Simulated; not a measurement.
# Ionisation energy of honeycomb PN bilayer, like faces together

Honeycomb PN bilayer, like faces together between vacuum on both sides (r²SCAN-D4, 18 × 18 k-points in the plane). The curve is the electrostatic potential energy of an electron, averaged over planes parallel to the surface; zero is the valence edge.

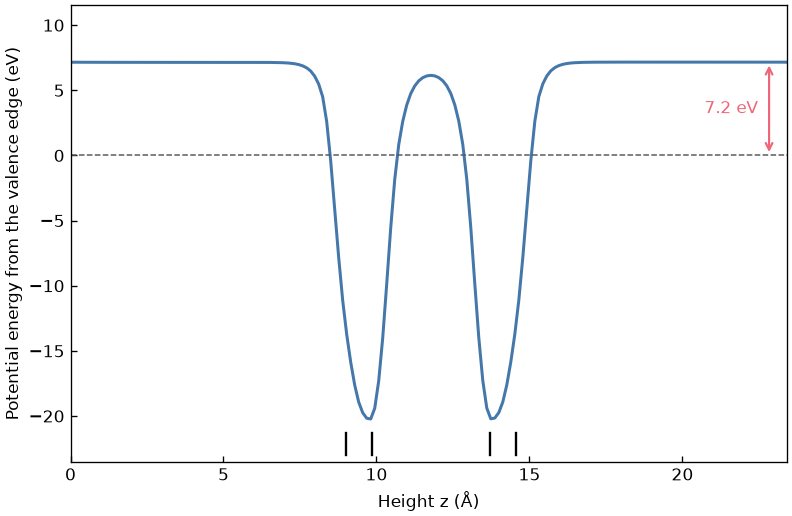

Away from the layers the potential is flat, and its height above the valence edge is the ionisation energy: 7.2 eV on the upper face and 7.1 eV on the lower one. The ticks at the foot mark the four atomic layers, 5.5 Å from the first to the last. Near the atoms the curve depends on how their cores are smoothed; only its flat parts count here. The sheet is a model: the run doesn't tell whether it can be made.

Unless a measurement is named, the values are calculated.

Run time: 38 s on 2 threads of Arm Neoverse V1, shared host (SCF, bands and DOS, r2SCAN-D4, PN, 4 atoms, k-mesh 18×18×1, cutoff 500 eV).
